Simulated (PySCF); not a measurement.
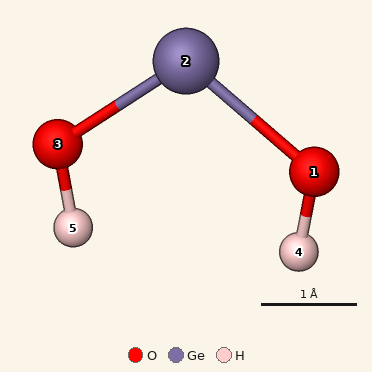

Fig. 1: The structure (ball-and-stick view, seen at a tilt; atoms are numbered from 1 in the order of the input). Sticks mark near contacts. Bond lengths as drawn: Ge–O 1.79 Å and H–O 0.96 Å.

## Run report: GeH2O2, single-point calculation

GeH2O2, SMILES [OH][Ge][OH], computed with CAM-B3LYP/def2-SVP, RKS (PySCF 2.14.0).

The geometry comes from this level: PBE0-D4/def2-TZVP.

## Input (job.py)
```python
from pyscf import gto, dft

mol = gto.M(
    atom=[
    ('O', (-1.341000, -0.099500, -0.377400)),
    ('Ge', (-0.316400, -0.895800, 0.855300)),
    ('O', (1.281900, -0.142300, 0.570200)),
    ('H', (-0.940900, 0.550800, -0.961500)),
    ('H', (1.366400, 0.513200, -0.127900)),
],
    max_memory=40,
    verbose=3,
    basis='def2-svp',
)

mf = dft.RKS(mol, xc='cam-b3lyp')
mf.direct_scf_tol = 1e-08
mf.conv_tol = 1e-08
mf.grids.level = 4
mf.max_cycle = 60
mf.kernel()

e_final = mf.e_tot
print('E = %.10f Eh' % e_final)
```

Command:
```bash
OMP_NUM_THREADS=1 python job.py
```

## The program's output
```
converged SCF energy = -2228.39085638121
E = -2228.3908563812 Eh
```

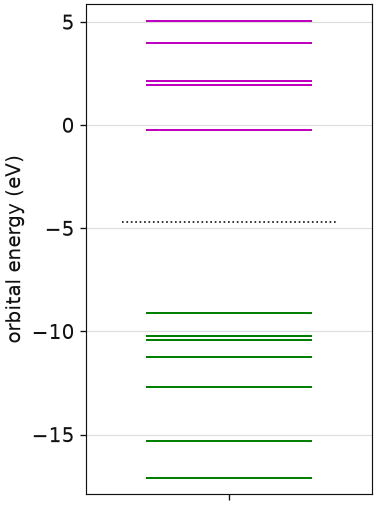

Fig. 2: Orbital energies near the frontier; the dotted line parts filled from empty levels, and levels within 0.02 eV of each other stand side by side. Highest filled −9.10 eV, lowest empty −0.25 eV, 8.85 eV apart.

## Results in brief

| quantity | value |
| --- | --- |
| outcome | converged |
| total energy | −2228.390856 hartree |
| basis functions | 70 |
| HOMO | −9.10 eV |
| LUMO | −0.25 eV |
| dipole moment | 1.89 D |
| hardware | 1 thread of Arm Neoverse V1, 24 GiB of memory available, shared host |
| wall time | 25 s |
| peak memory | 0.12 GiB |
